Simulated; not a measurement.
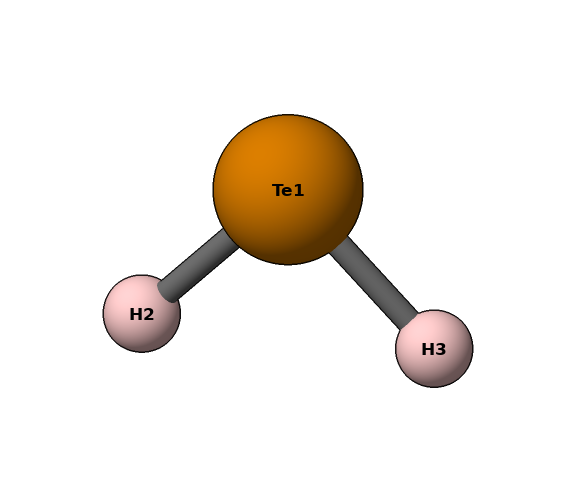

The questions are on Mulliken charges. Computed geometry: PBE0-D4/def2-TZVP optimisation. No frequency run is at hand to confirm it as a minimum. Level of theory: RKS PBE0-D4/def2-TZVP, core potentials on Te.

Give the Mulliken charges atom by atom.

```csv
atom,value (e)
Te1,−0.16
H2,0.08
H3,0.08
```

Mulliken values depend strongly on the basis set and can even reverse the polarity of a bond.

Run time: the PBE0-D4/def2-TZVP relaxation behind this (3 atoms in its input) took 1.2 s of wall time on 4 threads of Arm Neoverse V1. The host was shared, so the time is rough. The program was a development build.
